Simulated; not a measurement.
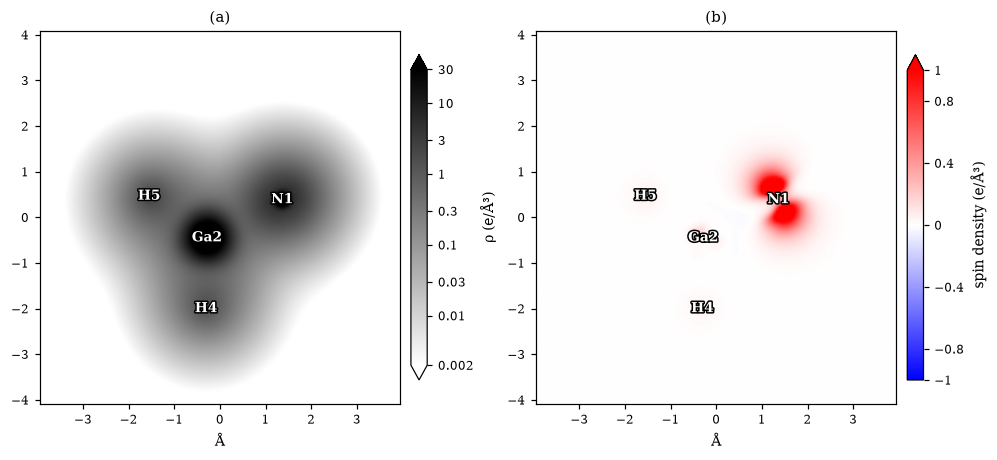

Figure 1: GaH3N (SMILES [NH][GaH2]) (doublet). (a) electron density; (b) spin density (α minus β) on the plane of atoms N1, Ga2 and H5.

Geometry: PBE0-D4/def2-TZVP.

These are results of UKS PBE0-D4/def2-TZVPP, not measurements.

```xyz
5

N     0.3749   -1.2366    0.1589
Ga   -0.0632    0.5171   -0.2354
H     0.0543   -1.6669    1.0269
H    -1.3325    0.7626   -1.1151
H     0.9666    1.6239    0.1647
```

**Read the bonding off the picture.**

- The plane passes through N, Ga and H nuclei.
- Ga–N (1.85 Å): the density is about 0.88 e/Å³ at the midpoint.
- Ga–H (1.56 Å): the density is about 1 e/Å³ at the midpoint.
- The unpaired spin (1 electron) lies mostly on N1 (about 0.9), in electrons by Hirshfeld's partition.

Time and hardware: the PBE0-D4/def2-TZVPP run behind this (5 atoms in its input) took 3 s on 2 threads of Arm Neoverse V1. The host was shared, so the time is rough. The program was a development build.
